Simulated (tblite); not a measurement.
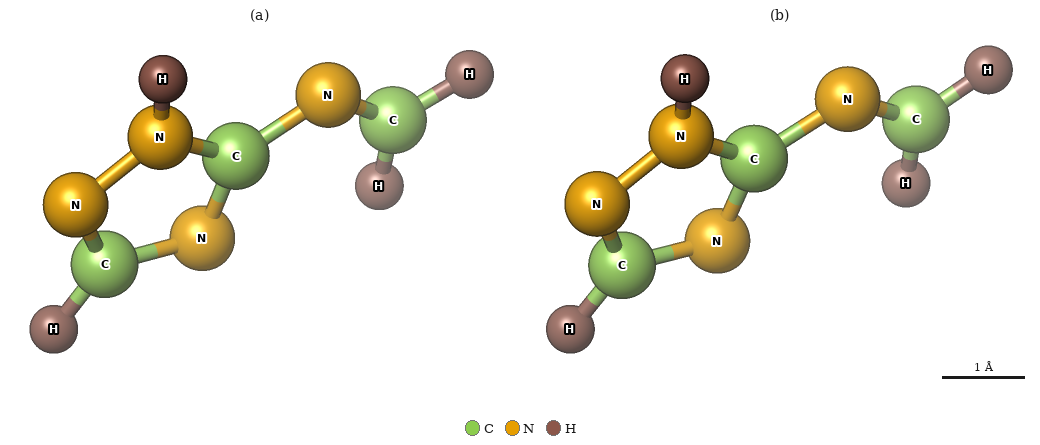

The structure of C3H4N4 before (left) and after (right) a relaxation, at one scale.

Style: ball-and-stick. Shown from a free direction.

All numbers below come from GFN2-xTB geometry optimisation, gas phase in tblite. 

### Summarise the run.

An H atom moves most after the best rigid fit: 0.093 Å. Largest moves by element: H 0.093 Å, N 0.070 Å, C 0.042 Å. Among the contacts that change: C–N 1.372 → 1.340 Å, C–H 1.103 → 1.080 Å, C–H 1.082 → 1.070 Å, C–N 1.274 → 1.264 Å. Bond angles that change, for instance: C–N–C 115.0° → 120.4°, C–N–N 100.9° → 103.6°, H–C–H 116.0° → 118.6°. After 26 geometry steps the energy has fallen by 10.5 kJ/mol. The run took 0.17 s on 1 thread of Arm Neoverse N1 (shared host).
